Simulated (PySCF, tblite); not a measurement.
**C6H7AlFN: geometry, infrared bands and NMR shifts**

Aim: predict the infrared bands and NMR shifts of C6H7AlFN (`C=[C]([AlH][F])n1cccc1`).

Computed with tblite 0.8.0 and PySCF 2.14.0, with density-fitted response routines of our own, on a single molecule in the gas phase. Atoms are numbered from 0 throughout.

## 1. The starting structure

16 atoms, charge 0, multiplicity 1; geometry from: force field or distance geometry start.

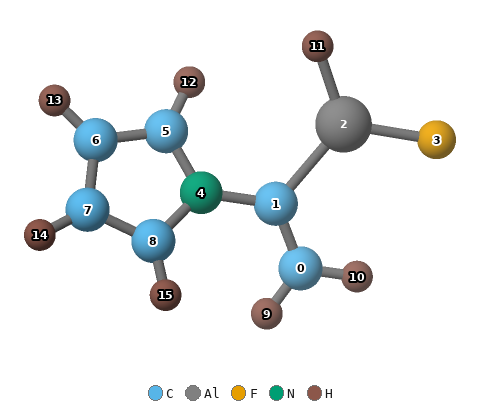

The starting geometry (carbon blue, aluminium grey, fluorine amber, nitrogen teal, hydrogen brown), atoms numbered.

## 2. Relaxing the molecule with GFN2-xTB

The job: settings as JSON, then the geometry in Å.

```
{"job": {"kind": "relax", "xc": "GFN2-xTB", "basis": "xTB"}, "charge": 0, "multiplicity": 1}
C     -1.612200    -1.559000     0.414300
C     -1.143300    -0.322000     0.203400
Al    -2.435900     1.175600     0.157200
F     -4.203800     0.861500     0.361800
N      0.274900    -0.095400     0.050600
C      0.924000     1.065800     0.265400
C      2.271800     0.919700    -0.016500
C      2.449500    -0.382200    -0.425400
C      1.204800    -0.985500    -0.383900
H     -0.971900    -2.415800     0.489700
H     -2.686200    -1.728200     0.536100
H     -1.943400     2.667800    -0.107200
H      0.464000     1.978000     0.639400
H      3.042900     1.672800     0.073400
H      3.367900    -0.841200    -0.735600
H      0.989400    -2.002900    -0.661600
```

On the command line:

```sh
OMP_NUM_THREADS=1 python probes_run.py task.json out
```

This one command runs all jobs of the session in turn.

Output:

```text
step      E/eV     max force
  0    -685.13711    2.506
  1    -685.34236    1.858
  2    -685.43630    0.607
  3    -685.46668    0.978
  4    -685.50366    0.872
  5    -685.52831    0.486
  6    -685.54356    0.393
  7    -685.55269    0.292
  8    -685.55786    0.165
  9    -685.56186    0.215
 10    -685.56468    0.219
 11    -685.56697    0.169
 12    -685.56879    0.112
 13    -685.57022    0.122
 14    -685.57159    0.112
 15    -685.57313    0.095
 16    -685.57458    0.109
 17    -685.57568    0.109
 18    -685.57651    0.091
 19    -685.57732    0.095
 20    -685.57828    0.090
 21    -685.57916    0.073
 22    -685.57976    0.058
 23    -685.58022    0.057
 24    -685.58075    0.066
 25    -685.58154    0.087
 26    -685.58259    0.085
 27    -685.58359    0.075
 28    -685.58427    0.058
 29    -685.58469    0.055
 30    -685.58501    0.049
 31    -685.58532    0.043
 32    -685.58562    0.052
 33    -685.58594    0.052
 34    -685.58631    0.062
 35    -685.58672    0.060
 36    -685.58708    0.046
 37    -685.58737    0.044
 38    -685.58764    0.042
 39    -685.58797    0.041
 40    -685.58830    0.042
 41    -685.58854    0.031
 42    -685.58873    0.034
 43    -685.58897    0.046
 44    -685.58932    0.067
 45    -685.58972    0.062
 46    -685.59002    0.036
 47    -685.59020    0.027
 48    -685.59033    0.034
 49    -685.59045    0.037
 50    -685.59054    0.022
 51    -685.59060    0.020
 52    -685.59066    0.020
 53    -685.59074    0.028
 54    -685.59083    0.026
 55    -685.59091    0.021
 56    -685.59098    0.020
 57    -685.59106    0.033
 58    -685.59117    0.044
 59    -685.59131    0.040
 60    -685.59145    0.030
 61    -685.59161    0.031
 62    -685.59182    0.040
 63    -685.59207    0.050
 64    -685.59232    0.037
 65    -685.59253    0.037
 66    -685.59268    0.031
 67    -685.59282    0.038
 68    -685.59294    0.032
 69    -685.59304    0.020
 70    -685.59311    0.019
 71    -685.59320    0.030
 72    -685.59332    0.038
 73    -685.59343    0.030
 74    -685.59352    0.019
 75    -685.59358    0.016
 76    -685.59363    0.018
 77    -685.59368    0.016
 78    -685.59371    0.012
 79    -685.59374    0.013
 80    -685.59378    0.021
 81    -685.59384    0.029
 82    -685.59391    0.027
 83    -685.59396    0.014
 84    -685.59399    0.013
 85    -685.59401    0.015
 86    -685.59406    0.024
 87    -685.59413    0.030
 88    -685.59423    0.025
 89    -685.59431    0.017
 90    -685.59436    0.020
 91    -685.59440    0.020
 92    -685.59444    0.014
 93    -685.59447    0.011
 94    -685.59449    0.012
 95    -685.59452    0.016
 96    -685.59457    0.025
 97    -685.59464    0.026
 98    -685.59472    0.021
 99    -685.59479    0.022
100    -685.59483    0.021
101    -685.59489    0.023
102    -685.59498    0.034
103    -685.59510    0.034
104    -685.59519    0.025
105    -685.59523    0.019
106    -685.59526    0.012
107    -685.59528    0.011
108    -685.59530    0.015
109    -685.59534    0.020
110    -685.59539    0.024
111    -685.59547    0.029
112    -685.59560    0.029
113    -685.59575    0.030
114    -685.59591    0.041
115    -685.59605    0.041
116    -685.59621    0.033
117    -685.59635    0.040
118    -685.59650    0.028
119    -685.59659    0.012
120    -685.59663    0.019
121    -685.59666    0.013
122    -685.59669    0.012
123    -685.59672    0.011
124    -685.59674    0.013
125    -685.59675    0.009
```

The steps of the relaxation: (not every step is listed)

```csv
step,energy from step 0 (eV),largest force (eV/Å)
0,0.0000,2.5059
1,-0.2052,1.8581
2,-0.2992,0.6067
3,-0.3296,0.9784
4,-0.3665,0.8716
5,-0.3912,0.4860
6,-0.4064,0.3934
7,-0.4156,0.2915
8,-0.4207,0.1648
19,-0.4402,0.0953
30,-0.4479,0.0489
41,-0.4514,0.0307
52,-0.4535,0.0205
63,-0.4550,0.0503
74,-0.4564,0.0191
85,-0.4569,0.0152
96,-0.4575,0.0246
107,-0.4582,0.0115
118,-0.4594,0.0282
120,-0.4595,0.0186
121,-0.4596,0.0131
122,-0.4596,0.0124
123,-0.4596,0.0114
124,-0.4596,0.0125
125,-0.4596,0.0093
```

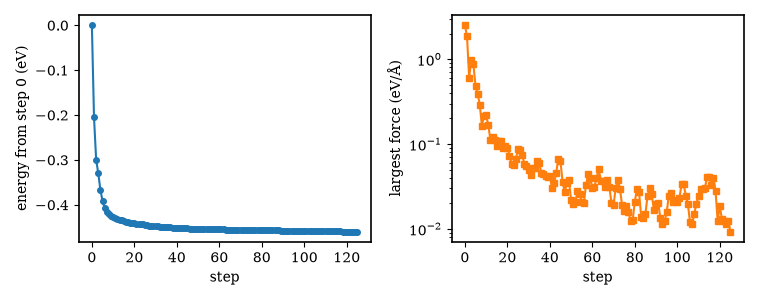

Energy and force, step by step.

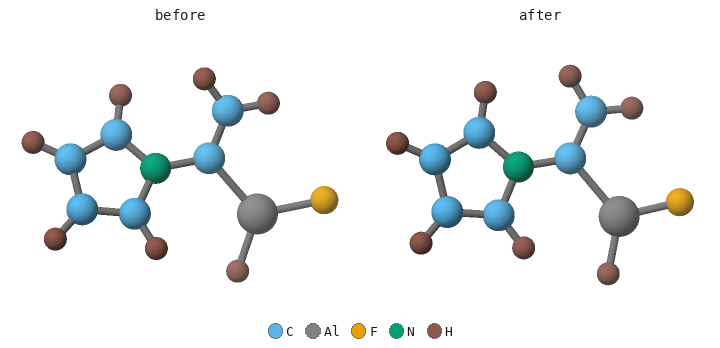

Before and after, at one scale.

Distances of close pairs at the start and the end, largest changes first:

```csv
bond,before (Å),after (Å),change (Å)
Al2–F3,1.807,1.646,-0.161
Al2–H11,1.593,1.526,-0.068
C1–N4,1.444,1.390,-0.054
C6–C7,1.376,1.414,+0.038
C5–C6,1.385,1.363,-0.021
N4–C5,1.348,1.367,+0.020
C7–C8,1.384,1.365,-0.019
C1–Al2,1.979,1.995,+0.016
```

The final coordinates are the input of the step that follows.

## 3. Infrared spectrum with GFN2-xTB

The job: settings as JSON, then the geometry in Å.

```
{"job": {"kind": "ir", "xc": "GFN2-xTB", "basis": "xTB"}, "charge": 0, "multiplicity": 1}
C     -1.657388    -1.547723     0.199233
C     -1.072940    -0.340326     0.175141
Al    -2.312658     1.209706     0.378363
F     -3.911937     0.876961     0.584611
N      0.295109    -0.150971     0.013739
C      0.856007     1.095831     0.018104
C      2.202504     0.975257    -0.159021
C      2.477181    -0.406702    -0.277865
C      1.289066    -1.069778    -0.167677
H     -1.134871    -2.487065     0.100015
H     -2.728868    -1.610740     0.329019
H     -1.991174     2.701268     0.358774
H      0.232457     1.963972     0.148923
H      2.918107     1.772072    -0.202178
H      3.441102    -0.851194    -0.429167
H      1.090703    -2.121625    -0.209043
```

Output:

```text
mode    cm-1     km/mol
  1      22.3      0.00
  2      53.4      2.06
  3     114.5      4.66
  4     138.8      0.08
  5     164.5      7.85
  6     273.0      3.09
  7     303.5      4.20
  8     359.1     21.83
  9     491.6     83.62
 10     533.9      6.96
 11     568.0      0.05
 12     578.5      0.06
 13     674.0    152.90
 14     717.7      1.90
 15     722.1     19.78
 16     732.7      5.75
 17     761.5     16.38
 18     806.2    235.62
 19     819.4      6.45
 20     834.8      1.04
 21     841.4      0.49
 22     857.4     35.73
 23     946.4     10.29
 24    1055.8      9.86
 25    1078.1      4.74
 26    1091.1     10.67
 27    1120.1      0.74
 28    1194.0      1.63
 29    1308.3     78.45
 30    1367.9     10.89
 31    1385.4      5.90
 32    1422.2      5.17
 33    1466.0    164.38
 34    1555.3     10.58
 35    1602.6     82.79
 36    1873.4    312.46
 37    3050.9      3.57
 38    3080.8     32.68
 39    3100.8     21.40
 40    3160.7     12.99
 41    3171.5     39.26
 42    3180.3     27.65
```

Which atoms move in the most intense modes:

```csv
cm⁻¹,km/mol,atoms
492,83.6,"H11 56 %, Al2 19 %, C1 18 %"
674,152.9,H11 88 %
806,235.6,"Al2 43 %, F3 40 %"
1308,78.5,"N4 30 %, C7 18 %, C6 16 %, C1 12 %"
1466,164.4,"C8 27 %, C5 25 %, N4 19 %"
1603,82.8,"C1 47 %, C0 39 %"
1873,312.5,H11 96 %
3172,39.3,"H13 66 %, H15 20 %"
```

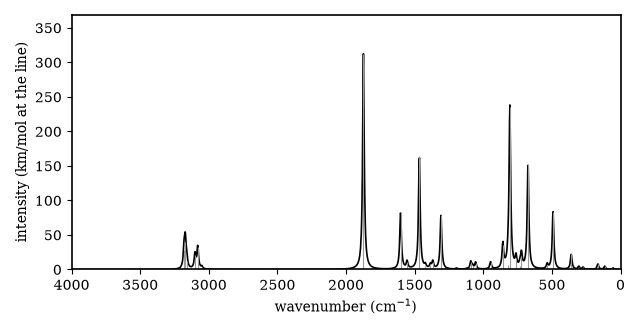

The infrared spectrum from these modes, unscaled. Lines are broadened to a width of 14 cm⁻¹ (Lorentzian).

## 4. Shielding tensors: PBE0/pcSseg-1

The job, as its differences from that of step 3:

```diff
@@ -1,2 +1,2 @@
-{"job": {"kind": "ir", "xc": "GFN2-xTB", "basis": "xTB"}, "charge": 0, "multiplicity": 1}
+{"job": {"kind": "nmr", "xc": "PBE0", "basis": "pcSseg-1"}, "charge": 0, "multiplicity": 1}
 C     -1.657388    -1.547723     0.199233
```

With the program's defaults for keys left out, this is: GIAO PBE0/pcSseg-1 NMR shielding, non-relativistic, gas phase.

Output:

```text
coarse grid: 14632 points
cycle   1  E = -629.1357999415  dE =  1.468e+00  |g| = 7.431e-01  |ddm| = 3.856e+00
cycle   2  E = -628.9718553821  dE =  1.639e-01  |g| = 1.234e+00  |ddm| = 1.466e+00
cycle   3  E = -629.2433758888  dE = -2.715e-01  |g| = 1.331e-01  |ddm| = 9.448e-01
cycle   4  E = -629.2472189790  dE = -3.843e-03  |g| = 5.515e-02  |ddm| = 1.698e-01
cycle   5  E = -629.2478445683  dE = -6.256e-04  |g| = 2.732e-02  |ddm| = 6.464e-02
cycle   6  E = -629.2480010301  dE = -1.565e-04  |g| = 2.537e-03  |ddm| = 2.088e-02
cycle   7  E = -629.2480025534  dE = -1.523e-06  |g| = 5.229e-04  |ddm| = 3.057e-03
final grid: 139344 points
cycle   8  E = -629.3056372035  dE = -4.761e-05  |g| = 7.406e-03  |ddm| = 4.647e-02
cycle   9  E = -629.3056340308  dE =  3.173e-06  |g| = 8.390e-03  |ddm| = 1.476e-02
cycle  10  E = -629.3056517814  dE = -1.775e-05  |g| = 1.304e-03  |ddm| = 7.858e-03
cycle  11  E = -629.3056520951  dE = -3.137e-07  |g| = 4.097e-04  |ddm| = 1.217e-03
cycle  12  E = -629.3056521302  dE = -3.511e-08  |g| = 1.299e-04  |ddm| = 4.190e-04
cycle  13  E = -629.3056521339  dE = -3.645e-09  |g| = 3.747e-05  |ddm| = 1.392e-04
cycle  14  E = -629.3056521342  dE = -3.015e-10  |g| = 9.564e-06  |ddm| = 3.547e-05
converged SCF energy = -629.3056521342

GIAO shielding tensors (ppm)
atom      isotropic    diamagn.    paramagn.     s11        s22        s33       span
  0 C       70.082     254.053    -183.971    -40.531     84.948    165.828    206.359
  1 C       33.646     250.184    -216.537    -73.864     39.802    135.001    208.864
  2 Al     401.582     794.483    -392.901    345.906    374.503    484.338    138.432
  3 F      322.321     468.656    -146.335    207.685    375.280    383.997    176.312
  4 N       55.371     331.381    -276.010     -9.467     10.502    165.078    174.545
  5 C       59.595     254.516    -194.921    -16.564     69.815    125.535    142.099
  6 C       71.159     256.044    -184.885    -10.504     60.096    163.883    174.387
  7 C       68.975     257.473    -188.498    -14.840     58.340    163.424    178.264
  8 C       70.250     250.667    -180.417    -11.057     72.695    149.113    160.171
  9 H       25.601      31.615      -6.013     22.787     23.985     30.032      7.245
 10 H       26.094      29.088      -2.994     23.604     24.875     29.805      6.201
 11 H       26.676      29.016      -2.340     21.977     25.851     32.199     10.222
 12 H       24.500      33.050      -8.550     20.610     25.210     27.680      7.070
 13 H       25.290      31.783      -6.493     22.967     25.898     27.006      4.039
 14 H       25.139      31.527      -6.388     22.660     25.923     26.833      4.173
 15 H       24.543      32.227      -7.684     20.362     25.791     27.476      7.114
```

Wall time 71 s (1 thread of Arm Neoverse N1, shared host); peak memory 0.85 GiB.

Shifts follow as δ = σ(reference) − σ, with reference shieldings (ppm) from runs at the same level and on the same kind of geometry: 1H TMS 31.72, 13C TMS 186.9, 19F CFCl3 170.9, 15N NH3 267.7, 27Al AlH4- 490.0. The references are single molecules in the gas phase, so shifts against H2O, NH3, PH3, H3PO4 or CFCl3 are not on the usual liquid scales and can be off by tens of ppm. Shifts against hydride references such as AlH4− lie on their own scale. Atoms listed in one row are averaged.

```csv
atoms,environment,σ (ppm),δ (ppm)
C1,fully substituted alkene carbon,33.6,153.3
"C5, C8",aromatic CH next to a ring nitrogen,64.9,122.0
"C6, C7",aromatic CH,70.1,116.9
C0,terminal =CH2 carbon,70.1,116.8
"H12, H15",hydrogen on an aromatic CH next to a ring nitrogen,24.52,7.20
"H13, H14",hydrogen on an aromatic CH,25.21,6.50
H9,hydrogen on a terminal =CH2 carbon,25.60,6.12
H10,hydrogen on a terminal =CH2 carbon,26.09,5.62
H11,"hydrogen on an aluminium bonded to C, F",26.68,5.04
Al2,"aluminium bonded to C, F, H",401.6,88.4
F3,fluorine bonded to Al,322.3,-151.4
N4,pyrrole-type ring nitrogen,55.4,212.4
```

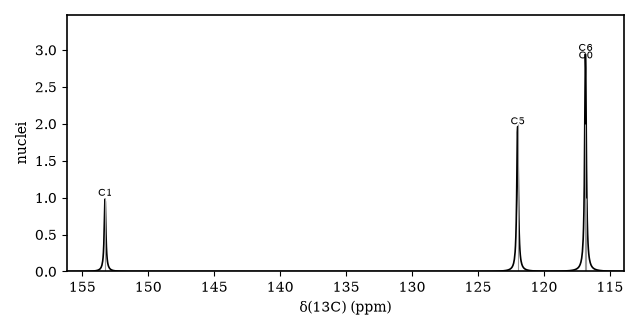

13C lines at the computed shifts, without couplings. Lines are broadened to a width of 0.15 ppm (Lorentzian).

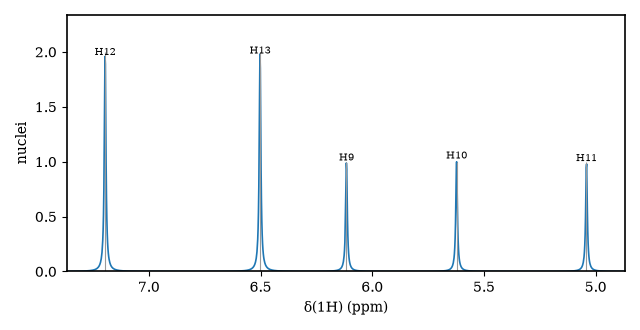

1H lines at the computed shifts, without couplings. Lines are broadened to a width of 0.01 ppm (Lorentzian).

The run also stored atomic charges by several schemes (e):

```csv
atoms,Mulliken,IAO,Hirshfeld,ESP fit
C0,-0.14,-0.33,-0.11,-0.45
C1,-0.22,-0.24,-0.10,-0.33
Al2,1.08,1.11,0.62,1.11
F3,-0.51,-0.56,-0.30,-0.48
N4,-0.59,-0.04,-0.01,0.38
"C5, C8",0.15,-0.12,-0.03,-0.34
"C6, C7",-0.17,-0.21,-0.09,-0.20
```

Hirshfeld charges:

C0 -0.11; C1 -0.10; Al2 0.62; F3 -0.30; N4 -0.01; C5 -0.04; C6 -0.09; C7 -0.09; C8 -0.03; H9 0.05; H10 0.05; H11 -0.15; H12 0.04; H13 0.05; H14 0.05; H15 0.05

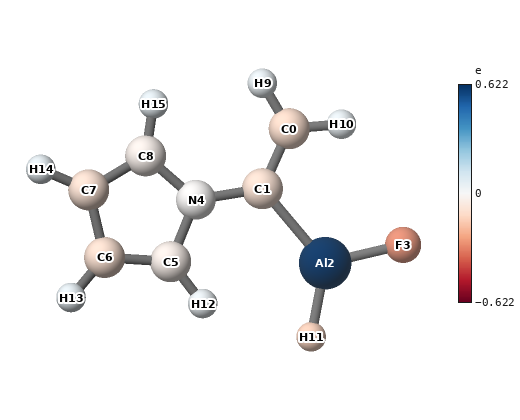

Hirshfeld charges, as colours on the atoms.

Mayer bond orders: C0–C1 1.86, C1–Al2 0.83, Al2–F3 0.85, C1–N4 0.93, N4–C5 1.10, C5–C6 1.55, C6–C7 1.34, C7–C8 1.53, C8–N4 1.12.

Ring of atoms N4, C5, C6, C7, C8: NICS(0) -11.9, NICS(1) -10.0, NICS(1)zz -26.0 ppm (means of both faces).

## 5. Summary of results

| quantity | value |
| --- | --- |
| strongest single infrared mode (GFN2-xTB) | 1873 cm⁻¹, 312 km/mol |
| zero-point energy (GFN2-xTB) | 69.4 kcal/mol |
| 13C shifts against TMS (PBE0/pcSseg-1, means over atoms taken as alike) | 153.3, 122.0, 116.9, 116.8 ppm |
| 1H shifts against TMS (PBE0/pcSseg-1, means over atoms taken as alike) | 7.20, 6.50, 6.12, 5.62, 5.04 ppm |
| 27Al shifts against AlH4- (PBE0/pcSseg-1) | 88.4 ppm |
| 19F shifts against CFCl3 (PBE0/pcSseg-1) | -151.4 ppm |
| 15N shifts against NH3 (PBE0/pcSseg-1) | 212.4 ppm |

What this shows: The optimisation took 125 steps and gained 0.460 eV; among the close pairs (by a distance rule), Al2–F3 changed most, from 1.807 to 1.646 Å. No mode is imaginary among the 42: a minimum at this level. The strongest single mode, at 1873 cm⁻¹, moves mainly H11. GFN2-xTB is a fitted tight-binding method: band positions and strengths are rough. Its intensities can rank the bands wrongly. NICS(1)zz of -26 ppm above the planar ring from N4 marks a diatropic (aromatic) ring current.
